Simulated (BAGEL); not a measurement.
# CH5ClGe (SMILES [CH3][GeH2][Cl]): PBE0/6-31G(d) (density fitting with qzvpp-jkfit, spherical functions)

What is the energy change on altering one bond length of CH5ClGe at PBE0/6-31G* (density fitting with qzvpp-jkfit, spherical functions)? 

Program for the calculation: BAGEL 1.2.2.

4 further runs of the same task are left out: 1 that didn't finish, 3 set aside as unsound or not needed.

## (1) The molecule

The species is CH5ClGe (8 atoms), meant as a singlet with charge 0. SMILES: `[CH3][GeH2][Cl]`. Geometry: relaxed at PBE0-D4/def2-TZVP.

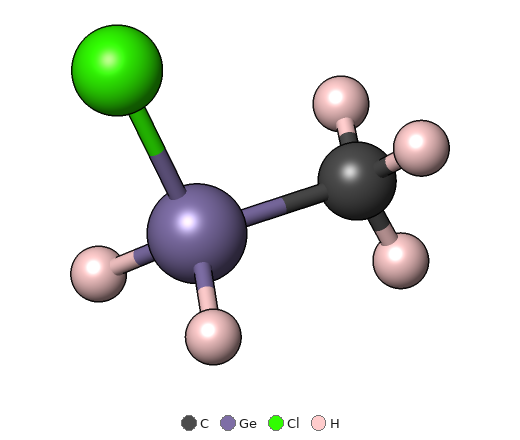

The structure, seen from a chosen angle (carbon dark grey, germanium purple, chlorine green, hydrogen pink).

## (2) The energy at PBE0/6-31G(d) (density fitting with qzvpp-jkfit, spherical functions)

Contents of calc.json:

```json
{ "bagel": [

{
  "title": "molecule",
  "basis": "6-31gs.json",
  "df_basis": "qzvpp-jkfit",
  "angstrom": true,
  "geometry": [
    { "atom": "C", "xyz": [   -0.555000,    0.817400,   -0.373800 ] },
    { "atom": "Ge", "xyz": [    0.403000,   -0.782100,    0.161800 ] },
    { "atom": "Cl", "xyz": [    1.611700,   -0.270600,    1.883000 ] },
    { "atom": "H", "xyz": [    0.153800,    1.604500,   -0.630700 ] },
    { "atom": "H", "xyz": [   -1.187600,    1.161200,    0.444500 ] },
    { "atom": "H", "xyz": [   -1.180600,    0.603500,   -1.242400 ] },
    { "atom": "H", "xyz": [    1.379600,   -1.278900,   -0.914600 ] },
    { "atom": "H", "xyz": [   -0.532600,   -1.912100,    0.616400 ] }
  ]
},
{
  "title": "ks",
  "xc_func": "pbe0"
},
{
  "title": "print",
  "file": "orbitals.molden",
  "orbitals": true
}

]}
```

The basis set 6-31G* is read from a file made from the Basis Set Exchange's data (not shown).

On the command line:

```console
$ BAGEL_NUM_THREADS=1 BAGEL calc.json > calc.out
```

Standard output:

```text
* using 1 threads per process

  ===============================================================
  ===============================================================

  *** Geometry ***

  { "atom" : "C", "xyz" : [     -1.048798,      1.544662,     -0.706380 ] },
  { "atom" : "Ge", "xyz" : [      0.761560,     -1.477955,      0.305758 ] },
  { "atom" : "Cl", "xyz" : [      3.045672,     -0.511360,      3.558354 ] },
  { "atom" : "H", "xyz" : [      0.290640,      3.032066,     -1.191850 ] },
  { "atom" : "H", "xyz" : [     -2.244239,      2.194350,      0.839983 ] },
  { "atom" : "H", "xyz" : [     -2.231011,      1.140450,     -2.347796 ] },
  { "atom" : "H", "xyz" : [      2.607066,     -2.416771,     -1.728344 ] },
  { "atom" : "H", "xyz" : [     -1.006468,     -3.613345,      1.164827 ] },

  Number of auxiliary basis functions:      559

  Since a DF basis is specified, we compute 2- and 3-index integrals:
    o Being stored without compression. Storage requirement is 0.024 GB

  Number of basis functions:       74
  Number of electrons      :       60

    * METHOD: MOLECULE                             0.37

  *** Kohn-Sham DFT ***

    * Removing 13825 points whose weight is below 1.00e-10
    * Grid points: 105423

  === Nuclear Repulsion ===
   270.1214696074

       - DIIS with orbital gradients will be used.

  === KS iteration (pbe0 / 6-31gs.json) ===
      0      -2486.66008019          0.11595997           0.41
      1      -2278.24163679          0.23916213           0.69
      2      -2482.68394084          0.11455347           0.46
      3      -2455.75341825          0.20570282           0.47
      4      -2493.62329730          0.18045395           0.48
      5      -2493.14764250          0.19407178           0.37
      6      -2491.88721752          0.19342215           0.37
      7      -2485.45250431          0.18272846           0.37
      8      -2489.41192880          0.14768904           0.37
      9      -2573.67028693          0.06288034           0.36
     10      -2571.54621364          0.11274217           0.40
     11      -2577.20115869          0.04129917           0.39
     12      -2576.66294478          0.03547211           0.36
     13      -2577.53969731          0.00747372           0.35
     14      -2577.58016082          0.00343114           0.35
     15      -2577.58603349          0.00090465           0.36
     16      -2577.58641921          0.00025983           0.36
     17      -2577.58644911          0.00006374           0.36
     18      -2577.58645094          0.00001079           0.37
     19      -2577.58645100          0.00000181           0.37
     20      -2577.58645100          0.00000058           0.36
     21      -2577.58645100          0.00000015           0.36
     22      -2577.58645100          0.00000009           0.35
     23      -2577.58645100          0.00000002           0.34
     24      -2577.58645100          0.00000000           0.34
    * SCF iteration converged.

    * Permanent dipole moment:
           (    0.696474,    -0.066018,     0.842458) a.u.

    * METHOD: KS                                  10.31

    * METHOD: PRINT                                0.01

  ===============================================================
```

Wall time 11 s (1 thread of Intel Xeon 6975P-C (Granite Rapids), shared host); peak memory 0.42 GiB.

## (3) The distorted shape at the same level

Contents of input.json:

```json
{ "bagel": [

{
  "title": "molecule",
  "basis": "6-31gs.json",
  "df_basis": "qzvpp-jkfit",
  "angstrom": true,
  "geometry": [
    { "atom": "C", "xyz": [      -0.917628,       0.663942,      -0.890186 ] },
    { "atom": "Ge", "xyz": [       0.040372,      -0.935558,      -0.354586 ] },
    { "atom": "Cl", "xyz": [       1.611700,      -0.270600,       1.883000 ] },
    { "atom": "H", "xyz": [      -0.208828,       1.451042,      -1.147086 ] },
    { "atom": "H", "xyz": [      -1.550228,       1.007742,      -0.071886 ] },
    { "atom": "H", "xyz": [      -1.543228,       0.450042,      -1.758786 ] },
    { "atom": "H", "xyz": [       1.016972,      -1.432358,      -1.430986 ] },
    { "atom": "H", "xyz": [      -0.895228,      -2.065558,       0.100014 ] }
  ]
},

{
  "title": "ks",
  "xc_func": "pbe0"
},

{
  "title": "print",
  "file": "orbitals.molden",
  "orbitals": true
}

]}
```

The basis set 6-31G* is read from a file made from the Basis Set Exchange's data (not shown).

On the command line:

```console
$ BAGEL_NUM_THREADS=1 BAGEL input.json > input.out
```

Standard output:

```text
* using 1 threads per process

  ===============================================================
  ===============================================================

  *** Geometry ***

  { "atom" : "C", "xyz" : [     -1.734066,      1.254669,     -1.682208 ] },
  { "atom" : "Ge", "xyz" : [      0.076292,     -1.767948,     -0.670070 ] },
  { "atom" : "Cl", "xyz" : [      3.045672,     -0.511360,      3.558354 ] },
  { "atom" : "H", "xyz" : [     -0.394628,      2.742072,     -2.167678 ] },
  { "atom" : "H", "xyz" : [     -2.929506,      1.904356,     -0.135845 ] },
  { "atom" : "H", "xyz" : [     -2.916278,      0.850456,     -3.323624 ] },
  { "atom" : "H", "xyz" : [      1.921799,     -2.706764,     -2.704172 ] },
  { "atom" : "H", "xyz" : [     -1.691736,     -3.903339,      0.188999 ] },

  Number of auxiliary basis functions:      559

  Since a DF basis is specified, we compute 2- and 3-index integrals:
    o Being stored without compression. Storage requirement is 0.024 GB

  Number of basis functions:       74
  Number of electrons      :       60

    * METHOD: MOLECULE                             0.34

  *** Kohn-Sham DFT ***

    * Removing 13137 points whose weight is below 1.00e-10
    * Grid points: 106111

  === Nuclear Repulsion ===
   235.2259610502

       - DIIS with orbital gradients will be used.

  === KS iteration (pbe0 / 6-31gs.json) ===
      0      -2486.08125934          0.11070969           0.52
      1      -2269.63250295          0.20195499           0.45
      2      -2299.42142256          0.08237434           0.37
      3      -2258.10974715          0.16288279           0.44
      4      -2311.78855357          0.18149025           0.38
      5      -2311.97653661          0.18374604           0.37
      6      -2312.00997312          0.18434108           0.36
      7      -2312.00921470          0.18522206           0.34
      8      -2300.39705801          0.09330039           0.33
      9      -2390.30255667          0.21125940           0.35
     10      -2433.38925247          0.14301315           0.34
     11      -2449.41814425          0.13889352           0.34
     12      -2444.25909627          0.13879646           0.35
     13      -2433.83768397          0.14654868           0.34
     14      -2310.36894619          0.15753215           0.36
     15      -2564.01828120          0.12890769           0.47
     16      -2575.50648852          0.06763293           0.34
     17      -2569.04180559          0.06731158           0.34
     18      -2576.48434579          0.03699068           0.34
     19      -2577.07449949          0.02680393           0.35
     20      -2577.49828430          0.00763086           0.37
     21      -2577.50268466          0.00493260           0.35
     22      -2577.53013113          0.00226874           0.36
     23      -2577.53452152          0.00064004           0.36
     24      -2577.53475349          0.00010942           0.36
     25      -2577.53476027          0.00003004           0.35
     26      -2577.53476084          0.00000743           0.37
     27      -2577.53476086          0.00000210           0.35
     28      -2577.53476086          0.00000100           0.34
     29      -2577.53476086          0.00000027           0.35
     30      -2577.53476086          0.00000007           0.36
     31      -2577.53476086          0.00000006           0.34
     32      -2577.53476086          0.00000001           0.34
    * SCF iteration converged.

    * Permanent dipole moment:
           (    1.388000,     0.133018,     1.788445) a.u.

    * METHOD: KS                                  12.53

    * METHOD: PRINT                                0.01

  ===============================================================
```

Wall time 14 s (1 thread of Intel Xeon 6975P-C (Granite Rapids), shared host); peak memory 0.43 GiB.

## (4) Results

Level: PBE0/6-31G* (density fitting with qzvpp-jkfit, spherical functions).

| quantity | value |
| --- | --- |
| first shape: total energy | -2577.58645 Eh |
| first shape: dipole moment | 2.78 D |
| first shape: HOMO energy | -8.38 eV |
| first shape: LUMO energy | 0.15 eV |
| first shape: HOMO–LUMO gap | 8.52 eV |
| distorted shape: total energy | -2577.53476 Eh |
| distorted shape: dipole moment | 5.76 D |
| distorted shape: HOMO energy | -7.56 eV |
| distorted shape: LUMO energy | -2.67 eV |
| distorted shape: HOMO–LUMO gap | 4.89 eV |
| energy change with the Ge2–Cl3 bond stretched from 2.165 to 2.814 Å | 1.407 eV |

In words: With the Ge2–Cl3 bond stretched from 2.165 to 2.814 Å the energy rises by 1.41 eV (32 kcal/mol). The first shape isn't relaxed at this level, so the change isn't measured from a minimum.
